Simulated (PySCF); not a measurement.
**ZnN (quartet): density, localisation and related maps**

```xyz
2

Zn    0.0000    0.0000   -0.3698
N     0.0000    0.0000    1.6882
```

The calculation used PBE0/cc-pVDZ(-PP), non-relativistic Hamiltonian with scalar-relativistic core potentials where named, at a bond length of 2.058 Å (PySCF).

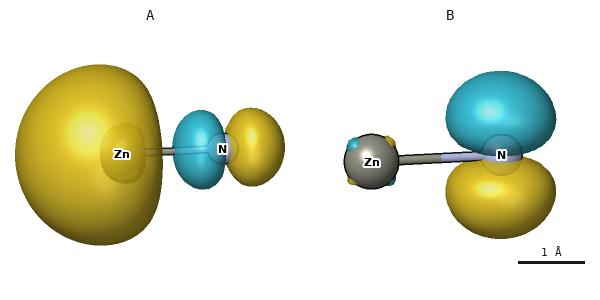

Figure 1. Two frontier α-spin orbitals, each drawn at the value that holds 80 % of its norm (yellow and cyan are the two phases), in no order; of a degenerate pair one member is drawn.

Name the orbitals and rank them from lowest to highest energy.

Answer. Orbital B: π, occupied in this spin, −9.27 eV; mainly on N (95 %).
Orbital A: σ, occupied in this spin, −6.07 eV; mainly on Zn (85 %).

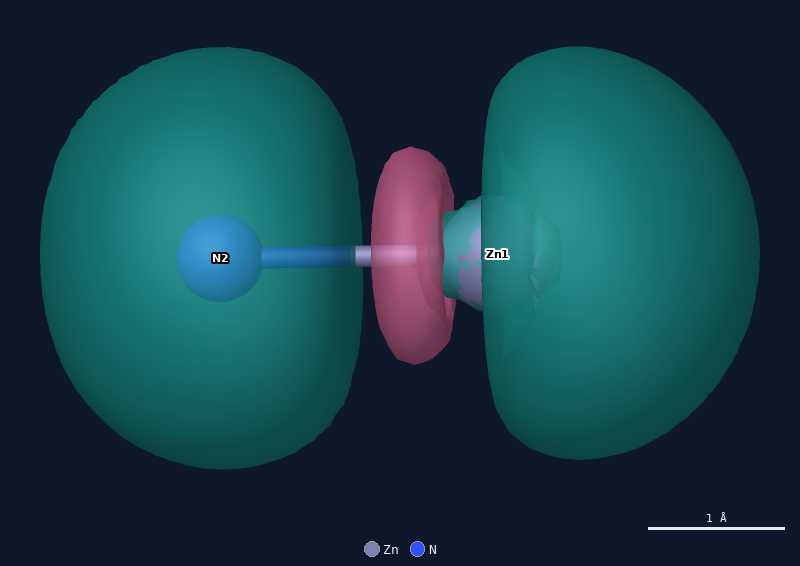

Figure 2. Isosurfaces of the spin density (α minus β) at +0.015 (teal) and −0.015 e/Å³ (pink), seen from one side.

Where is the unpaired spin?

Answer. The unpaired spin (3 electrons) lies mostly on N2 (about 2.3) and Zn1 (about 0.7), in electrons by Hirshfeld's partition.

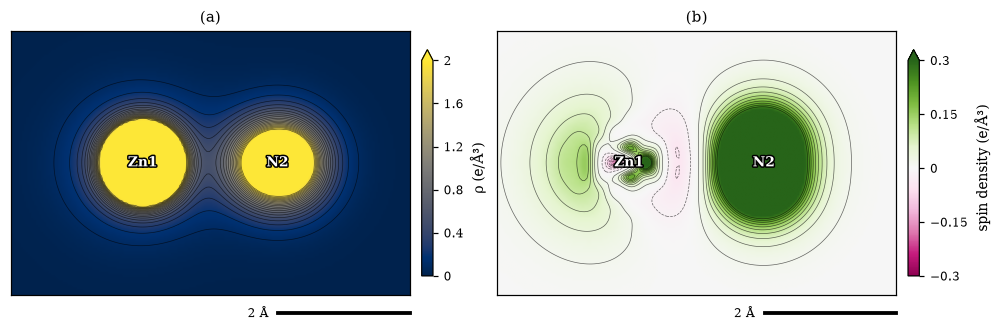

Figure 3. (a) total electron density; (b) spin density on a plane that holds the molecular axis.

Interpret the plot.

Answer. The plane passes through Zn and N nuclei.
Zn–N (2.06 Å): the density is about 0.54 e/Å³ at the midpoint.
